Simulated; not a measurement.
AlH₆NOSi (SMILES [OH][AlH][NH][SiH3])

```xyz
10

O    -1.7059    0.4179   -1.3823
Al   -0.3150    1.2164   -0.8397
N     0.7211    0.3453    0.3092
Si    0.5641   -1.2299    1.0002
H    -2.3271    0.7974   -2.0001
H     0.0710    2.6714   -1.3149
H     1.5429    0.8523    0.6129
H    -0.6763   -1.8433    0.4672
H     0.4833   -1.1769    2.4879
H     1.7252   -2.1018    0.6623
```

Geometry: PBE0-D4/def2-TZVP.

Theory: RKS PBE0-D4/def2-TZVPP.

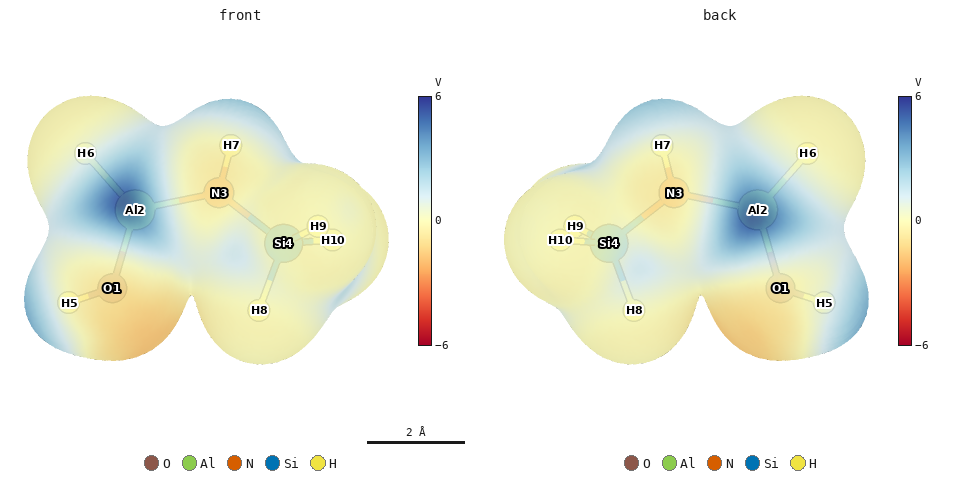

Figure 1. The molecular electrostatic potential painted on the density surface at 0.004 e/bohr³, seen from the front and from behind; the colour scale runs from red (negative) to blue (positive).

Where is the surface potential most negative and most positive?

Answer. The most negative region (about −1.7 V) lies over O1, the most positive (about +4.9 V) over Al2. O1 is a likely acceptor of a hydrogen bond.

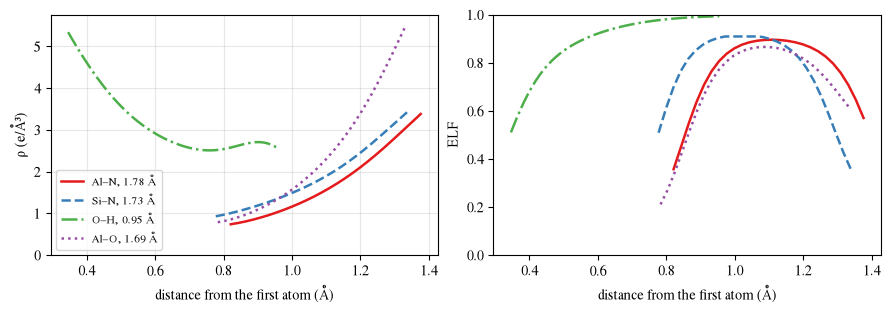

Figure 2. Electron density and ELF along straight lines between neighbouring atoms. The curves leave out the atomic cores.

What can be read from the curves?

Answer. Al–N (1.78 Å): ρ is about 0.85 e/Å³ halfway; the ELF peaks at about 0.90 in the valence shell of N, 0.7 Å from its nucleus, and is about 0.65 at the midpoint.
Si–N (1.73 Å): ρ at the midpoint is about 1.1 e/Å³; the ELF peaks at about 0.90 between the atoms: a shared but strongly polarised pair.
O–H (0.95 Å): ρ at the midpoint is about 3.8 e/Å³; the ELF climbs to about 1 towards the hydrogen, as it does in any bond to H; an ordinary covalent bond to hydrogen.
Al–O (1.69 Å): ρ is about 0.92 e/Å³ halfway; the ELF peaks at about 0.85 in the valence shell of O, 0.6 Å from its nucleus, and is about 0.45 at the midpoint.

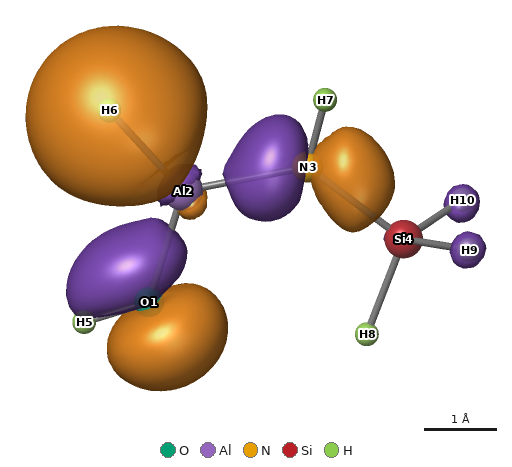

Figure 3. The HOMO−1 at ±0.1 Å⁻³ᐟ² (orange and purple are the two phases), seen at a tilt.

Describe this orbital and give its energy.

Answer. By Hirshfeld shares it lies mainly on H6 (about 35 %), O1 (about 25 %), Al2 (about 25 %) and N3 (about 10 %). Its energy is −8.77 eV.

Timing: the PBE0-D4/def2-TZVPP single point behind this (10 atoms in its input) took 3.3 s on 2 threads of Intel Xeon at 2.6 GHz. The command was `dft run in.yaml --threads 2 --pin off --events-out ev --progress --plain --max-ram 4352MiB`. The host was shared, so the time is rough. The program was a development build.
